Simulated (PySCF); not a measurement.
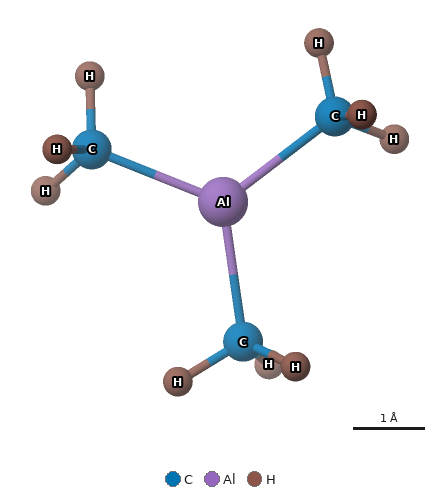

The input geometry (ball-and-stick view, seen at a tilt). Sticks mark near contacts. Bond lengths as drawn: Al–C 2.00 Å and C–H 1.09 to 1.10 Å.

**NMR shielding calculation, with input and output: C3H9Al**

The run: NMR shielding calculation of C3H9Al (trimethylaluminum), SMILES [CH3][Al]([CH3])[CH3]. Method and program: GIAO PBE0/def2-SVPD NMR shielding, non-relativistic, gas phase (PySCF 2.14.0).

The geometry comes from this level: GFN2-xTB. Figures and captions count atoms from 1; the log counts them from 0 in places.

### Input file
```
{"job": {"kind": "nmr", "xc": "PBE0", "basis": "def2-SVPD", "pop": true}, "charge": 0, "multiplicity": 1}
C     -0.490256     1.942828     0.034204
Al     0.005485     0.010468    -0.007978
C      1.917477    -0.556802     0.043276
C     -1.424892    -1.378244    -0.085366
H     -0.714958     2.295863     1.046265
H      0.305873     2.591386    -0.346315
H     -1.384377     2.150564    -0.563733
H      2.228250    -0.892612     1.038291
H      2.605964     0.246308    -0.239412
H      2.113711    -1.396881    -0.631865
H     -2.409245    -0.977174     0.178677
H     -1.528853    -1.823166    -1.080934
H     -1.228565    -2.212053     0.597162
```

The first line tells a small driver script what to run in PySCF; the rest is the geometry in Å.

Hardware: 1 CPU thread, shared host.

Launch command:
```bash
OMP_NUM_THREADS=1 python <driver script> task.json out
```

### Output
```
coarse grid: 10464 points
cycle   1  E = -361.6197945715  dE = -1.680e-01  |g| = 5.584e-01  |ddm| = 3.808e+00
cycle   2  E = -361.5973884171  dE =  2.241e-02  |g| = 6.215e-01  |ddm| = 1.329e+00
cycle   3  E = -361.7045573176  dE = -1.072e-01  |g| = 1.095e-02  |ddm| = 7.144e-01
cycle   4  E = -361.7045929982  dE = -3.568e-05  |g| = 4.915e-03  |ddm| = 4.236e-02
cycle   5  E = -361.7046010477  dE = -8.050e-06  |g| = 5.329e-04  |ddm| = 1.267e-02
final grid: 93864 points
cycle   6  E = -361.7552834279  dE = -1.577e-05  |g| = 7.399e-03  |ddm| = 5.379e-02
cycle   7  E = -361.7552789659  dE =  4.462e-06  |g| = 8.487e-03  |ddm| = 1.806e-02
cycle   8  E = -361.7552980658  dE = -1.910e-05  |g| = 7.475e-05  |ddm| = 9.012e-03
cycle   9  E = -361.7552980669  dE = -1.190e-09  |g| = 5.008e-05  |ddm| = 2.372e-04
cycle  10  E = -361.7552980677  dE = -7.987e-10  |g| = 9.214e-06  |ddm| = 1.063e-04
```

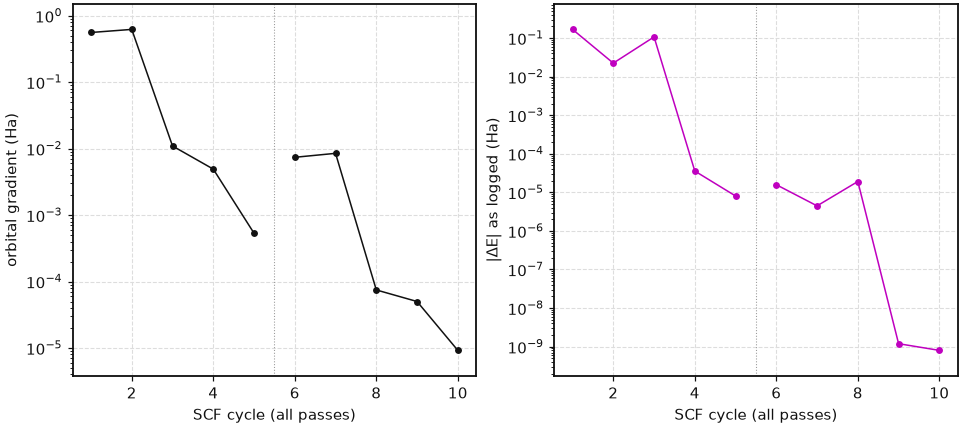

Convergence of the self-consistent field: orbital gradient and size of the energy change against the SCF cycle. The dotted line marks the change from a coarse to the final integration grid. The first 5 cycles use a coarse grid, the final grid takes over at cycle 6, and the field converges after 10 cycles in all.

```
converged SCF energy = -361.7552980677

GIAO shielding tensors (ppm)
atom      isotropic    diamagn.    paramagn.     s11        s22        s33       span
  0 C      198.137     251.813     -53.676    191.293    197.384    205.733     14.439
  1 Al     301.432     801.177    -499.745    260.041    266.757    377.498    117.457
  2 C      198.573     252.225     -53.652    190.832    198.773    206.115     15.283
  3 C      198.773     251.856     -53.084    190.854    199.431    206.033     15.179
  4 H       32.015      29.502       2.513     28.688     29.092     38.264      9.576
  5 H       31.808      30.203       1.605     27.804     29.470     38.150     10.346
  6 H       31.841      29.940       1.901     28.013     29.506     38.006      9.993
  7 H       32.049      29.651       2.398     28.611     29.172     38.365      9.754
  8 H       31.808      30.719       1.089     27.781     29.490     38.153     10.372
  9 H       31.884      30.032       1.852     28.083     29.512     38.057      9.973
 10 H       31.826      30.747       1.078     27.834     29.600     38.043     10.209
 11 H       32.045      29.618       2.426     28.579     29.180     38.375      9.796
 12 H       31.930      29.976       1.954     28.143     29.472     38.175     10.032
```

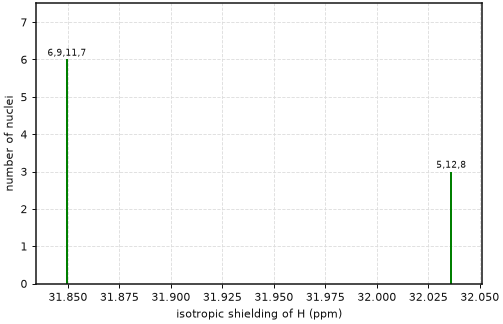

Isotropic shieldings of the hydrogen nuclei in this fixed geometry, labelled by atom number; shielding grows to the right, so chemical shift grows to the left. The least shielded is H6 (31.8 ppm), the most shielded H8 (32.0 ppm).

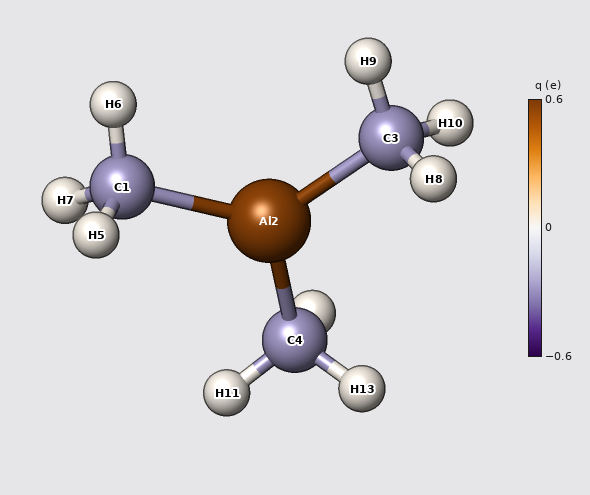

Hirshfeld charges, as the colour of each atom (ball-and-stick view, seen at a tilt; atoms are numbered from 1 in the order of the input). By element: C −0.28, Al +0.57 and H +0.03 e.

### Results in brief

```tsv
quantity	value
outcome	converged
total energy	−361.755298 hartree
HOMO	−7.59 eV
LUMO	−0.50 eV
dipole moment	0.02 D
isotropic shielding, C	198.1 to 198.8 ppm
isotropic shielding, Al	301.4 ppm
isotropic shielding, H	31.8 to 32.0 ppm
wall time	11 s
peak memory	0.68 GiB
```

### Notes

Settings chosen away from the usual ones: PBE0/def2-SVPD.

Hardware used: one thread of Intel Xeon Platinum 8488C. The machine was shared with other jobs.
